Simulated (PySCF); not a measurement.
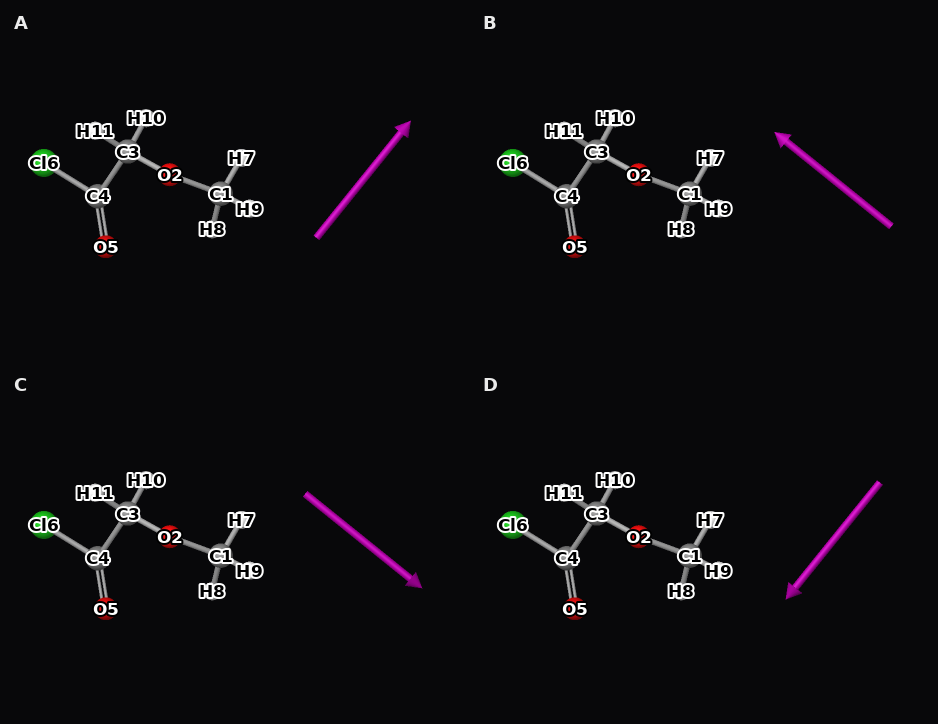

The same molecule four times, each with an arrow. The geometry was computed by an optimisation with GFN2-xTB. No frequency run is at hand to confirm it as a minimum. Level of theory: B3LYP/def2-SVPD, gas phase (PySCF 2.14.0).

**Which arrow points along the dipole moment, from the negative to the positive end?**

A. The dipole moment is 2.37 D; it points from the side of O5 to the side of H7 (the outermost atoms at the two ends).

Cost: the TDDFT B3LYP/def2-SVPD run behind this (11 atoms in its input) took 76 s on one thread (processor not recorded).
